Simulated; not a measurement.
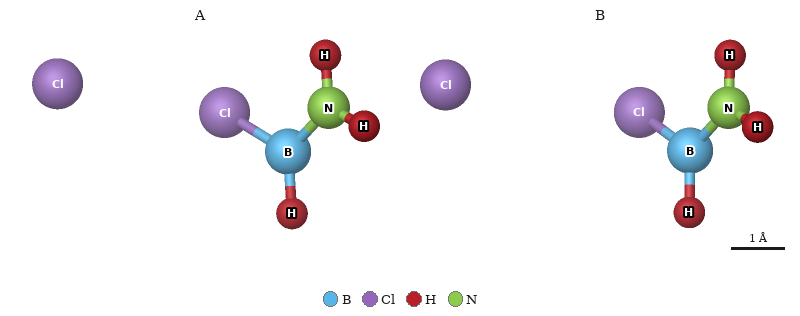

Two geometries of BNH3Cl2 (multiplicity 2), drawn at one scale. One is the start of a relaxation, the other its converged end. A ball-and-stick model, seen from a free direction.

Theory: UHF/6-31G*. (collinear spin; force threshold 0.03 eV/Å; at most 50 steps)

> Which geometry has the lower energy?

Structure B is the relaxed one. The run was meant to prepare an end point of a later path (reaction) calculation, from a guessed geometry; whether the relaxed structure still is that end point isn't judged here. The energy falls by 0.054 eV in 6 geometry steps. The largest force component goes from 0.9 to 0.012 eV/Å. The largest move after the best rigid fit is that of a Cl atom, 0.35 Å. Largest moves by element: Cl 0.35 Å, H 0.17 Å, B 0.07 Å, N 0.01 Å. Among the contacts that change: B–Cl 1.837 → 1.789 Å.

Limits of the set-up: the start holds two separate molecules, 3.2 Å apart at their closest, whose relative position is a soft coordinate and is computed without a dispersion correction; Hartree-Fock leaves out electron correlation.

The run behind this (7 atoms in its input) needed 26 s on one thread of Arm Neoverse V1, with a peak memory of 0.22 GiB. The command was `dft run input.yaml --threads 1 --pin off --max-ram 2048MiB --backend cpu --events-out ev --progress --plain --runs-dir out`. The host was shared, and the program was a development build.
